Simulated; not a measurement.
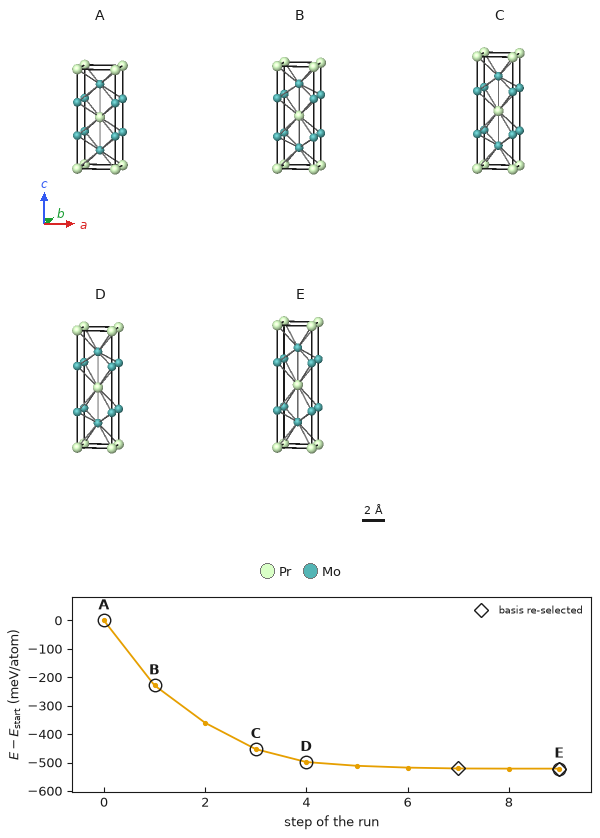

Frames of a relaxation of a crystal of PrMo2 (a generated structure, set up in I4/mmm) (coarse preliminary run), marked on the history of the run. A ball-and-stick model of the conventional cell (2 times the calculation's cell), seen slightly off an axis. Lengths and directions refer to the drawn axes.

All numbers below come from an electronic-structure code, DFT PBE, scalar-relativistic, plane waves, PAW; 4f electrons in the core of a trivalent norm-conserving potential. Settings: plane-wave cutoff 660 eV; k-point mesh 6 × 6 × 6; occupations gaussian; smearing width 0.1 eV; no spin polarisation; cell and atoms relaxed; force threshold 0.04 eV/Å; at most 70 steps.

**What happens along the run?**

The largest moves relative to the cell, 0.34 Å, are those of Mo atoms. Pr stays in place. Cell: a = b 3.635 → 3.292 Å (−9.4 %), c 9.405 → 11.575 Å (+23.1 %). Volume +1.0 %. Near-neighbour distances that change, for instance: Mo–Mo 3.148 → 4.549 Å, Mo–Pr 3.129 → 3.513 Å, Mo–Mo 3.004 → 2.637 Å, Pr–Pr 3.635 → 3.292 Å. The space group stays I4/mmm (No. 139). The energy falls by 521 meV per atom in 7 accepted moves (9 points after the start). Largest force component: 1.5 eV/Å at the start, 0.013 eV/Å at the end. Pressure: −4.09 GPa at the start and 0.15 GPa at the end. At 2 points the geometry stayed and the basis and grid were re-selected for the new cell (energy shift of 3.1 meV per atom at most each time). Cost: 51 s on 1 thread of Intel(R) Xeon(R) Processor @ 2.70GHz, on a shared host, peak memory 0.41 GiB. Energy changes below include the shifts from bases selected anew. From step 0 to 1: Mo atoms move most (0.20 Å), volume −4.9 %, energy −229 meV per atom. From step 1 to 3: Mo atoms move most (0.02 Å), volume +3.0 %, energy −224 meV per atom. From step 3 to 4: Mo atoms move most (0.06 Å), energy −45.4 meV per atom. From step 4 to 9: volume +3.0 %, energy −23.1 meV per atom.
